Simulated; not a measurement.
# Pair distribution of amorphous carbon

Amorphous carbon at 2.49 g/cm³. 174 atoms were held at 5500 K as a melt, then quenched to 100 K at 120 K/ps, with Tersoff's potential (1989). After that cell and atoms were relaxed with PBE, which took the density from 2.27 to 2.49 g/cm³. g(r) compares the number of pairs at each distance with that of a uniform spread of atoms; distances are smeared by 0.07 Å.

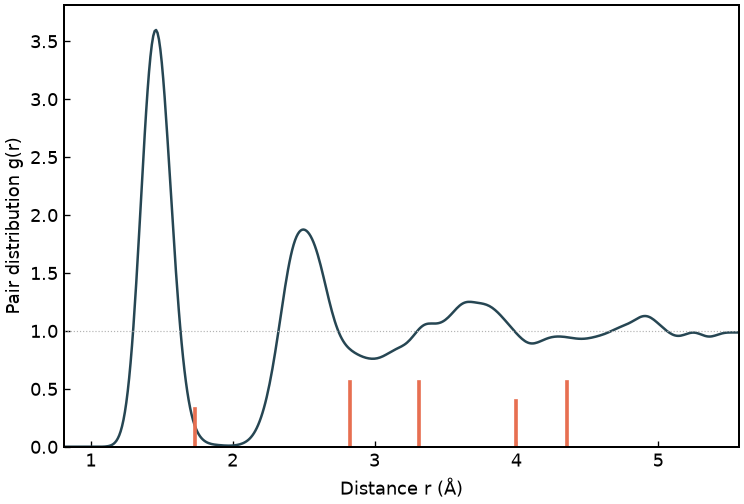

g(r) of C–C peaks at 1.5 Å. Counted to 2.0 Å, a C atom has 3.2 C neighbours on average. Bars mark the neighbour shells that the diamond structure has at this density, taller where they hold more atoms. The second peak, at 2.5 Å, is away from the second shell; the third shell, at 3.3 Å, has no peak of its own. The curves end at 5.6 Å, half the width of the periodic box.

Values given without a source come from calculations.

Measured cost: 14 min on 4 threads of Arm Neoverse V2, shared host (cell relaxation, PBE, C, 174 atoms, k-mesh 1×1×1, cutoff 420 eV).
